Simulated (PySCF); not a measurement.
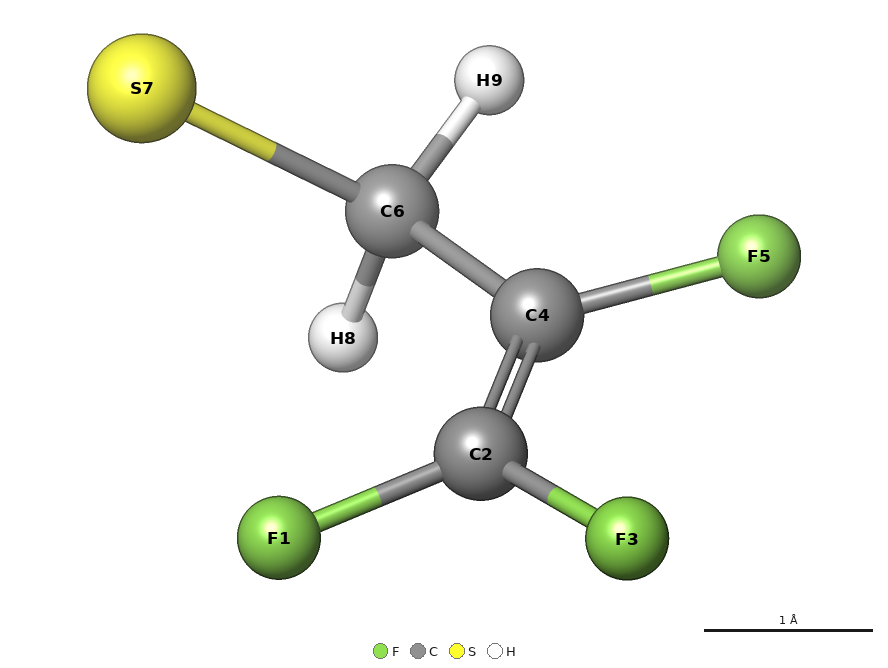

The atoms are numbered. State: charge −1, singlet. Geometry: an image of a reaction path computed with GFN2-xTB, not a minimum.

List the bonds and their lengths.

```csv
bond,length (Å),order
F1–C2,1.327,single
C2–F3,1.352,single
C2–C4,1.328,double
C4–F5,1.371,single
C4–C6,1.484,single
C6–S7,1.815,single
C6–H8,1.098,single
C6–H9,1.095,single
```

The PBE0/pcSseg-1 NMR shielding run behind this (9 atoms in its input) took 8.7 s (wall time) on one thread of Arm Neoverse V1, with a peak memory of 0.71 GiB. The host was shared with other jobs, which can slow a run.
